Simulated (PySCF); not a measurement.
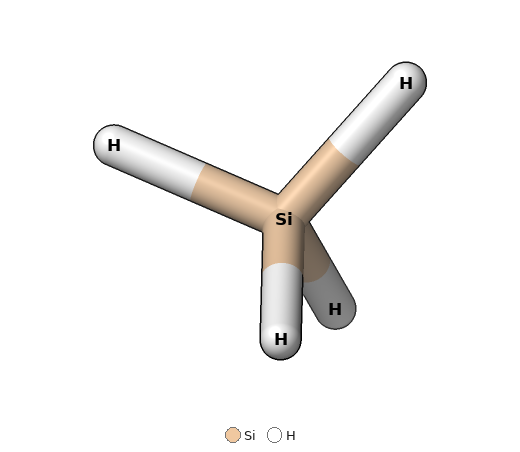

The computed structure is the end point of a PBE0-D3(BJ)/def2-SVP optimisation. No frequency run is at hand to confirm it as a minimum. Method: CAM-B3LYP/def2-SVPD, gas phase (PySCF 2.14.0). Excitations: vertical, linear response.

What does the calculation give?

The species is SiH₄ (`[SiH4]`).
- HOMO energy (Kohn–Sham orbital): −11.25 eV
- LUMO energy (Kohn–Sham orbital): 1.11 eV
- HOMO–LUMO gap: 12.36 eV
- mean static polarisability: 31.7 bohr³
- lowest vertical singlet excitation: 9.26 eV
- its oscillator strength: 0.001
- brightest of the 6 lowest singlets: 9.27 eV
- its oscillator strength: 0.15

The TDDFT CAM-B3LYP/def2-SVPD run behind this (5 atoms in its input) took 1.1 s (wall time) on one thread of Intel Xeon 6975P-C, with a peak memory of 0.29 GiB. The host was shared with other jobs, which can slow a run.
